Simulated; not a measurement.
**Molecular dynamics, with input and output: BCl2F2 (part 1 of 2)**

The run: molecular dynamics of BCl2F2, multiplicity 2. Method and program: UKS r2SCAN/cc-pVDZ.

The run did not end well. It belongs to a series of runs on one base structure; here: dynamics from the highest image of the converged band.

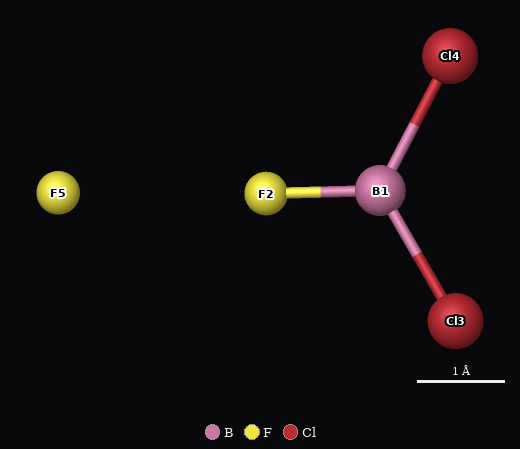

The starting structure (ball-and-stick view, seen on its broad side; atoms are numbered from 1 in the order of the input). Bond lengths as drawn: B–Cl 1.75 Å and B–F 1.33 Å.

### What the run reported

| quantity | value |
| --- | --- |
| outcome | stopped at the time limit |
| mean temperature over the second half | 60 K |
| trajectory | 71 steps, 35.5 fs |
| ensemble | nve |
| temperature in the input | 100.0 K |
| time step | 0.5 fs |
| hardware | 4 threads of Intel Xeon @ 3.00GHz (Skylake/Cascade Lake), 12 GiB of memory available, shared host |
| wall time | 7.1 min (CPU time 28 min) |
| peak memory | 0.27 GiB |

### Diagnosis

The run was cut off by its time limit, so the output is incomplete.

### Input
```yaml
crystal:
  periodic: [false, false, false]
  atoms:
    - { symbol: B, position_ang: [0.008364, -0.005501, -0.131215] }
    - { symbol: F, position_ang: [0.018764, -0.032706, 1.198194] }
    - { symbol: Cl, position_ang: [1.530634, 0.015802, -0.989208] }
    - { symbol: Cl, position_ang: [-1.527358, 0.007402, -0.965149] }
    - { symbol: F, position_ang: [-0.030403, 0.015003, 3.607378] }
magnetization:
  spin_polarized: true
  initial_magnetization: 1
basis:
  gaussian: { orbitals: cc-pVDZ }
hamiltonian:
  xc: r2scan
md:
  timestep: 0.5
  n_steps: 75
  ensemble: nve
  temperature: 100.0
  initial_velocities: maxwell_boltzmann
  seed: 11980
```

Run as:
```bash
dft run input.yaml --threads 4 --pin off --max-ram 5120MiB --backend cpu --events-out ev --progress --plain --runs-dir out
```

### What the program printed
```
Engine: dft, x86_64-unknown-linux-gnu
Functional definition: r2SCAN
  parameter k0 = 0.174
  parameter k1 = 0.065
  parameter a1 = 4.9479
  exchange = r2scan_x(k0 = k0, k1 = k1, a1 = a1)
  correlation = r2scan_c
954 factors; their error is unknown
mean field evaluation 1: about -31139.5715 eV, gradient 4.1e1 eV
mean field evaluation 2: about -30759.6895 eV, gradient 1.4e2 eV
mean field evaluation 4: about -31150.9603 eV, gradient 2.0e1 eV
mean field evaluation 8: about -31152.2510 eV, gradient 1.6e0 eV
mean field evaluation 16: about -31152.1927 eV, gradient 4.2e-3 eV
mean field evaluation 32: about -31152.1926 eV, gradient 1.1e-2 eV
mean field evaluation 64: about -31152.1533 eV, gradient 1.3e-1 eV
mean field -31152.19266715 eV, -1144.8219648033 hartree, gradient 1.3e-7 eV, S^2 0.751287; 6 other end points of the search recorded, 0 dependent functions left out
the calculation of the forces begins
reference -31152.19267391 eV, -1144.8219650516 hartree; 29, 28 occupied and 49, 50 virtual orbitals, 954 factors
md step     0: t =     0.00 fs  T =   100.0 K  F+E_penalty+E_count = -31152.19266715 eV  E_kin = 0.038778 eV  conserved = -31152.15388915 eV  (347 SCF iters)
these checks for a lower state are left out or cut short: starts, cluster_reference, orbital_swaps, neighbouring_geometries, increment
954 factors; their error is unknown
mean field evaluation 96: about -31152.1926 eV, gradient 6.1e-5 eV
mean field -31152.19261550 eV, -1144.8219629049 hartree, gradient 1.0e-7 eV, S^2 0.751287; 0 other end points of the search recorded, 0 dependent functions left out
the calculation of the forces begins
reference -31152.19262225 eV, -1144.8219631533 hartree; 29, 28 occupied and 49, 50 virtual orbitals, 954 factors
md step     1: t =     0.50 fs  T =    99.9 K  F+E_penalty+E_count = -31152.19261550 eV  E_kin = 0.038726 eV  conserved = -31152.15388918 eV  (151 SCF iters)
[... from here on the SCF iterations and repeated set-up lines of each step are left out, up to the last step ...]
md step     2: t =     1.00 fs  T =    99.4 K  F+E_penalty+E_count = -31152.19243547 eV  E_kin = 0.038546 eV  conserved = -31152.15388903 eV  (138 SCF iters)
md step     3: t =     1.50 fs  T =    98.6 K  F+E_penalty+E_count = -31152.19212964 eV  E_kin = 0.038241 eV  conserved = -31152.15388874 eV  (115 SCF iters)
md step     4: t =     2.00 fs  T =    97.5 K  F+E_penalty+E_count = -31152.19170268 eV  E_kin = 0.037814 eV  conserved = -31152.15388833 eV  (129 SCF iters)
md step     5: t =     2.50 fs  T =    96.1 K  F+E_penalty+E_count = -31152.19116127 eV  E_kin = 0.037273 eV  conserved = -31152.15388781 eV  (126 SCF iters)
md step     6: t =     3.00 fs  T =    94.5 K  F+E_penalty+E_count = -31152.19051384 eV  E_kin = 0.036627 eV  conserved = -31152.15388720 eV  (113 SCF iters)
md step     7: t =     3.50 fs  T =    92.5 K  F+E_penalty+E_count = -31152.18977030 eV  E_kin = 0.035884 eV  conserved = -31152.15388651 eV  (105 SCF iters)
md step     8: t =     4.00 fs  T =    90.4 K  F+E_penalty+E_count = -31152.18894170 eV  E_kin = 0.035056 eV  conserved = -31152.15388578 eV  (105 SCF iters)
md step     9: t =     4.50 fs  T =    88.1 K  F+E_penalty+E_count = -31152.18803991 eV  E_kin = 0.034155 eV  conserved = -31152.15388501 eV  (104 SCF iters)
md step    10: t =     5.00 fs  T =    85.6 K  F+E_penalty+E_count = -31152.18707726 eV  E_kin = 0.033193 eV  conserved = -31152.15388423 eV  (105 SCF iters)
md step    11: t =     5.50 fs  T =    83.0 K  F+E_penalty+E_count = -31152.18606617 eV  E_kin = 0.032183 eV  conserved = -31152.15388347 eV  (105 SCF iters)
md step    12: t =     6.00 fs  T =    80.3 K  F+E_penalty+E_count = -31152.18501890 eV  E_kin = 0.031136 eV  conserved = -31152.15388274 eV  (106 SCF iters)
md step    13: t =     6.50 fs  T =    77.5 K  F+E_penalty+E_count = -31152.18394722 eV  E_kin = 0.030065 eV  conserved = -31152.15388209 eV  (102 SCF iters)
md step    14: t =     7.00 fs  T =    74.7 K  F+E_penalty+E_count = -31152.18286209 eV  E_kin = 0.028981 eV  conserved = -31152.15388145 eV  (102 SCF iters)
md step    15: t =     7.50 fs  T =    71.9 K  F+E_penalty+E_count = -31152.18177369 eV  E_kin = 0.027893 eV  conserved = -31152.15388088 eV  (105 SCF iters)
md step    16: t =     8.00 fs  T =    69.1 K  F+E_penalty+E_count = -31152.18069113 eV  E_kin = 0.026811 eV  conserved = -31152.15388038 eV  (105 SCF iters)
md step    17: t =     8.50 fs  T =    66.4 K  F+E_penalty+E_count = -31152.17962245 eV  E_kin = 0.025743 eV  conserved = -31152.15387995 eV  (105 SCF iters)
md step    18: t =     9.00 fs  T =    63.7 K  F+E_penalty+E_count = -31152.17857459 eV  E_kin = 0.024695 eV  conserved = -31152.15387958 eV  (105 SCF iters)
md step    19: t =     9.50 fs  T =    61.1 K  F+E_penalty+E_count = -31152.17755347 eV  E_kin = 0.023674 eV  conserved = -31152.15387926 eV  (105 SCF iters)
md step    20: t =    10.00 fs  T =    58.5 K  F+E_penalty+E_count = -31152.17656406 eV  E_kin = 0.022685 eV  conserved = -31152.15387900 eV  (104 SCF iters)
md step    21: t =    10.50 fs  T =    56.0 K  F+E_penalty+E_count = -31152.17561059 eV  E_kin = 0.021732 eV  conserved = -31152.15387879 eV  (105 SCF iters)
md step    22: t =    11.00 fs  T =    53.7 K  F+E_penalty+E_count = -31152.17469655 eV  E_kin = 0.020818 eV  conserved = -31152.15387860 eV  (106 SCF iters)
md step    23: t =    11.50 fs  T =    51.4 K  F+E_penalty+E_count = -31152.17382511 eV  E_kin = 0.019947 eV  conserved = -31152.15387841 eV  (112 SCF iters)
md step    24: t =    12.00 fs  T =    49.3 K  F+E_penalty+E_count = -31152.17299914 eV  E_kin = 0.019121 eV  conserved = -31152.15387823 eV  (110 SCF iters)
md step    25: t =    12.50 fs  T =    47.3 K  F+E_penalty+E_count = -31152.17222146 eV  E_kin = 0.018343 eV  conserved = -31152.15387805 eV  (111 SCF iters)
md step    26: t =    13.00 fs  T =    45.4 K  F+E_penalty+E_count = -31152.17149499 eV  E_kin = 0.017617 eV  conserved = -31152.15387785 eV  (113 SCF iters)
md step    27: t =    13.50 fs  T =    43.7 K  F+E_penalty+E_count = -31152.17082290 eV  E_kin = 0.016945 eV  conserved = -31152.15387763 eV  (115 SCF iters)
md step    28: t =    14.00 fs  T =    42.1 K  F+E_penalty+E_count = -31152.17020868 eV  E_kin = 0.016331 eV  conserved = -31152.15387738 eV  (112 SCF iters)
md step    29: t =    14.50 fs  T =    40.7 K  F+E_penalty+E_count = -31152.16965612 eV  E_kin = 0.015779 eV  conserved = -31152.15387703 eV  (112 SCF iters)
md step    30: t =    15.00 fs  T =    39.4 K  F+E_penalty+E_count = -31152.16916963 eV  E_kin = 0.015293 eV  conserved = -31152.15387675 eV  (115 SCF iters)
md step    31: t =    15.50 fs  T =    38.4 K  F+E_penalty+E_count = -31152.16875363 eV  E_kin = 0.014877 eV  conserved = -31152.15387646 eV  (110 SCF iters)
md step    32: t =    16.00 fs  T =    37.5 K  F+E_penalty+E_count = -31152.16841281 eV  E_kin = 0.014537 eV  conserved = -31152.15387616 eV  (110 SCF iters)
md step    33: t =    16.50 fs  T =    36.8 K  F+E_penalty+E_count = -31152.16815185 eV  E_kin = 0.014276 eV  conserved = -31152.15387588 eV  (110 SCF iters)
md step    34: t =    17.00 fs  T =    36.4 K  F+E_penalty+E_count = -31152.16797519 eV  E_kin = 0.014100 eV  conserved = -31152.15387563 eV  (116 SCF iters)
md step    35: t =    17.50 fs  T =    36.1 K  F+E_penalty+E_count = -31152.16788674 eV  E_kin = 0.014011 eV  conserved = -31152.15387539 eV  (116 SCF iters)
md step    36: t =    18.00 fs  T =    36.1 K  F+E_penalty+E_count = -31152.16788987 eV  E_kin = 0.014015 eV  conserved = -31152.15387533 eV  (124 SCF iters)
md step    37: t =    18.50 fs  T =    36.4 K  F+E_penalty+E_count = -31152.16798663 eV  E_kin = 0.014111 eV  conserved = -31152.15387528 eV  (128 SCF iters)
md step    38: t =    19.00 fs  T =    36.9 K  F+E_penalty+E_count = -31152.16817802 eV  E_kin = 0.014303 eV  conserved = -31152.15387531 eV  (124 SCF iters)
md step    39: t =    19.50 fs  T =    37.6 K  F+E_penalty+E_count = -31152.16846356 eV  E_kin = 0.014588 eV  conserved = -31152.15387545 eV  (133 SCF iters)
md step    40: t =    20.00 fs  T =    38.6 K  F+E_penalty+E_count = -31152.16884113 eV  E_kin = 0.014965 eV  conserved = -31152.15387569 eV  (128 SCF iters)
md step    41: t =    20.50 fs  T =    39.8 K  F+E_penalty+E_count = -31152.16930688 eV  E_kin = 0.015431 eV  conserved = -31152.15387604 eV  (144 SCF iters)
md step    42: t =    21.00 fs  T =    41.2 K  F+E_penalty+E_count = -31152.16985518 eV  E_kin = 0.015979 eV  conserved = -31152.15387650 eV  (130 SCF iters)
md step    43: t =    21.50 fs  T =    42.8 K  F+E_penalty+E_count = -31152.17047872 eV  E_kin = 0.016602 eV  conserved = -31152.15387705 eV  (132 SCF iters)
md step    44: t =    22.00 fs  T =    44.6 K  F+E_penalty+E_count = -31152.17116857 eV  E_kin = 0.017291 eV  conserved = -31152.15387770 eV  (131 SCF iters)
md step    45: t =    22.50 fs  T =    46.5 K  F+E_penalty+E_count = -31152.17191441 eV  E_kin = 0.018036 eV  conserved = -31152.15387841 eV  (69 SCF iters)
md step    46: t =    23.00 fs  T =    48.5 K  F+E_penalty+E_count = -31152.17270475 eV  E_kin = 0.018826 eV  conserved = -31152.15387918 eV  (70 SCF iters)
md step    47: t =    23.50 fs  T =    50.7 K  F+E_penalty+E_count = -31152.17352729 eV  E_kin = 0.019647 eV  conserved = -31152.15387998 eV  (70 SCF iters)
md step    48: t =    24.00 fs  T =    52.8 K  F+E_penalty+E_count = -31152.17436921 eV  E_kin = 0.020488 eV  conserved = -31152.15388079 eV  (70 SCF iters)
md step    49: t =    24.50 fs  T =    55.0 K  F+E_penalty+E_count = -31152.17521757 eV  E_kin = 0.021336 eV  conserved = -31152.15388159 eV  (70 SCF iters)
md step    50: t =    25.00 fs  T =    57.2 K  F+E_penalty+E_count = -31152.17605970 eV  E_kin = 0.022177 eV  conserved = -31152.15388234 eV  (70 SCF iters)
md step    51: t =    25.50 fs  T =    59.3 K  F+E_penalty+E_count = -31152.17688347 eV  E_kin = 0.023000 eV  conserved = -31152.15388304 eV  (69 SCF iters)
md step    52: t =    26.00 fs  T =    61.4 K  F+E_penalty+E_count = -31152.17767776 eV  E_kin = 0.023794 eV  conserved = -31152.15388370 eV  (68 SCF iters)
md step    53: t =    26.50 fs  T =    63.3 K  F+E_penalty+E_count = -31152.17843249 eV  E_kin = 0.024548 eV  conserved = -31152.15388424 eV  (69 SCF iters)
md step    54: t =    27.00 fs  T =    65.1 K  F+E_penalty+E_count = -31152.17913909 eV  E_kin = 0.025254 eV  conserved = -31152.15388468 eV  (68 SCF iters)
md step    55: t =    27.50 fs  T =    66.8 K  F+E_penalty+E_count = -31152.17979054 eV  E_kin = 0.025906 eV  conserved = -31152.15388501 eV  (69 SCF iters)
md step    56: t =    28.00 fs  T =    68.3 K  F+E_penalty+E_count = -31152.18038142 eV  E_kin = 0.026496 eV  conserved = -31152.15388525 eV  (70 SCF iters)
md step    57: t =    28.50 fs  T =    69.7 K  F+E_penalty+E_count = -31152.18090795 eV  E_kin = 0.027023 eV  conserved = -31152.15388539 eV  (69 SCF iters)
md step    58: t =    29.00 fs  T =    70.9 K  F+E_penalty+E_count = -31152.18136795 eV  E_kin = 0.027483 eV  conserved = -31152.15388543 eV  (70 SCF iters)
md step    59: t =    29.50 fs  T =    71.9 K  F+E_penalty+E_count = -31152.18176069 eV  E_kin = 0.027875 eV  conserved = -31152.15388539 eV  (70 SCF iters)
md step    60: t =    30.00 fs  T =    72.7 K  F+E_penalty+E_count = -31152.18208670 eV  E_kin = 0.028201 eV  conserved = -31152.15388529 eV  (70 SCF iters)
md step    61: t =    30.50 fs  T =    73.4 K  F+E_penalty+E_count = -31152.18234763 eV  E_kin = 0.028462 eV  conserved = -31152.15388513 eV  (71 SCF iters)
md step    62: t =    31.00 fs  T =    73.9 K  F+E_penalty+E_count = -31152.18254587 eV  E_kin = 0.028661 eV  conserved = -31152.15388489 eV  (70 SCF iters)
md step    63: t =    31.50 fs  T =    74.3 K  F+E_penalty+E_count = -31152.18268456 eV  E_kin = 0.028800 eV  conserved = -31152.15388468 eV  (69 SCF iters)
md step    64: t =    32.00 fs  T =    74.5 K  F+E_penalty+E_count = -31152.18276704 eV  E_kin = 0.028883 eV  conserved = -31152.15388446 eV  (70 SCF iters)
md step    65: t =    32.50 fs  T =    74.6 K  F+E_penalty+E_count = -31152.18279676 eV  E_kin = 0.028913 eV  conserved = -31152.15388422 eV  (69 SCF iters)
md step    66: t =    33.00 fs  T =    74.5 K  F+E_penalty+E_count = -31152.18277718 eV  E_kin = 0.028893 eV  conserved = -31152.15388402 eV  (197 SCF iters)
md step    67: t =    33.50 fs  T =    74.3 K  F+E_penalty+E_count = -31152.18271140 eV  E_kin = 0.028828 eV  conserved = -31152.15388384 eV  (68 SCF iters)
md step    68: t =    34.00 fs  T =    74.1 K  F+E_penalty+E_count = -31152.18260220 eV  E_kin = 0.028719 eV  conserved = -31152.15388369 eV  (68 SCF iters)
md step    69: t =    34.50 fs  T =    73.7 K  F+E_penalty+E_count = -31152.18245189 eV  E_kin = 0.028568 eV  conserved = -31152.15388352 eV  (68 SCF iters)
md step    70: t =    35.00 fs  T =    73.2 K  F+E_penalty+E_count = -31152.18226247 eV  E_kin = 0.028379 eV  conserved = -31152.15388342 eV  (160 SCF iters)
these checks for a lower state are left out or cut short: starts, cluster_reference, orbital_swaps, neighbouring_geometries, increment
954 factors; their error is unknown
mean field evaluation 1280: about -31152.1820 eV, gradient 2.3e-5 eV
mean field -31152.18203544 eV, -1144.8215740949 hartree, gradient 7.7e-8 eV, S^2 0.751285; 0 other end points of the search recorded, 0 dependent functions left out
the calculation of the forces begins
reference -31152.18204219 eV, -1144.8215743432 hartree; 29, 28 occupied and 49, 50 virtual orbitals, 954 factors
md step    71: t =    35.50 fs  T =    72.6 K  F+E_penalty+E_count = -31152.18203544 eV  E_kin = 0.028152 eV  conserved = -31152.15388334 eV  (163 SCF iters)
these checks for a lower state are left out or cut short: starts, cluster_reference, orbital_swaps, neighbouring_geometries, increment
954 factors; their error is unknown
mean field evaluation 1312: about -31152.1818 eV, gradient 9.9e-6 eV
```
